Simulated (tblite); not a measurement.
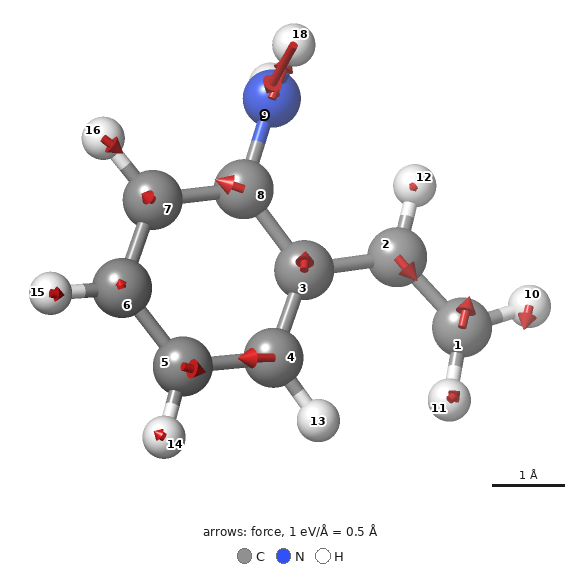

Starting geometry of C8H9N with the computed forces as red arrows. A ball-and-stick model, seen at a tilt.

Level of theory: GFN2-xTB geometry optimisation, gas phase in tblite 0.8.0. 

Is this structure relaxed? If not, where do the atoms go?

Answer. It isn't relaxed: the largest force vector, on an H atom, is 2.22 eV/Å. The final displacements follow the starting forces only in part (cosine between the two patterns 0.41). The energy falls by 74.7 kJ/mol in 121 geometry steps. An H atom moves most after the best rigid fit: 1.30 Å. Largest moves by element: H 1.30 Å, C 0.28 Å, N 0.08 Å. Some distances before and after: H–N 1.057 → 1.006 Å, C–N 1.413 → 1.383 Å, C–H 1.103 → 1.081 Å, C–C 1.399 → 1.381 Å. Bond angles that change, for instance: C–C–H 115.0° → 121.7°, H–N–H 120.6° → 114.1°, H–C–H 122.0° → 116.2°. Among other motions, torsion angles change about C–C by about 30°. The run took 1.3 s on 1 thread of Arm Neoverse N1 (shared host).
